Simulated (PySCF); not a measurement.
System: C4H14OSi3.

```xyz
22

C     3.7191   -0.2321   -0.9261
C     2.9578   -0.5079    0.1197
Si    1.1319   -0.9670    0.0399
C     0.1280    0.4942    0.7399
Si    0.2647    2.0523   -0.3415
Si   -1.6614    0.0122    1.1046
O    -2.1811   -0.5300   -0.3319
C    -3.4507   -1.0171   -0.6362
H     4.7598    0.0449   -0.8391
H     3.3296   -0.2727   -1.9304
H     3.4086   -0.4499    1.1040
H     0.9402   -2.1688    0.8722
H     0.7687   -1.2734   -1.3465
H     0.5603    0.7456    1.7120
H     1.6741    2.4391   -0.4811
H    -0.2967    1.8336   -1.6752
H    -0.4488    3.1647    0.3011
H    -2.4822    1.1387    1.5736
H    -1.7678   -1.0421    2.1256
H    -3.4505   -1.3425   -1.6773
H    -3.7078   -1.8629    0.0060
H    -4.2066   -0.2394   -0.5024
```

Geometry: GFN2-xTB.

Level of theory: PBE0/pcSseg-1, SCF density, gas phase, non-relativistic (PySCF 2.14.0).

What will maps of the electron density and electron localisation function show?

Answer. C–O (1.39 Å): the density is about 2.1 e/Å³ at the midpoint, with its minimum of 1.8 e/Å³ about 0.5 Å from C; the ELF peaks at about 0.90 between the atoms, as expected for a polar covalent bond.
Si–O (1.62 Å): ρ is about 1.2 e/Å³ halfway; the ELF peaks at about 0.85 between the atoms (a short, strongly polar bond).
C–Si (1.89 Å): ρ at the midpoint is about 0.91 e/Å³; the ELF peaks at about 0.95 between the atoms (a covalent bond).
C–H (1.09 Å): the density is about 1.9 e/Å³ at the midpoint; the ELF climbs to about 1 towards the hydrogen, as it does in any bond to H: a covalent bond by its length.

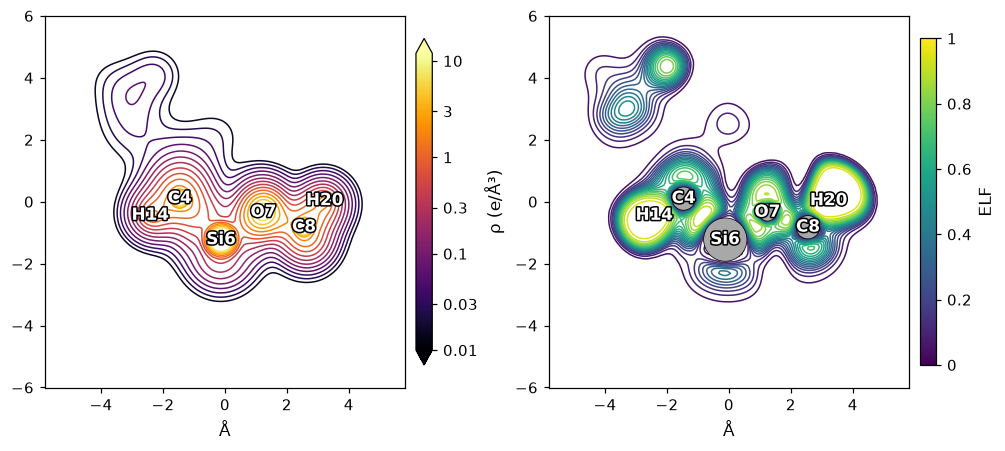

Computed electron density and electron localisation function on the plane of atoms Si6, O7 and C8, in this order. Grey discs cover the atomic cores in the ELF map. 

Run time: the PBE0/pcSseg-1 NMR shielding run behind this (22 atoms in its input) took 98 s of wall time on one thread of Arm Neoverse V1, with a peak memory of 1 GiB. The host was shared, so the time is rough.
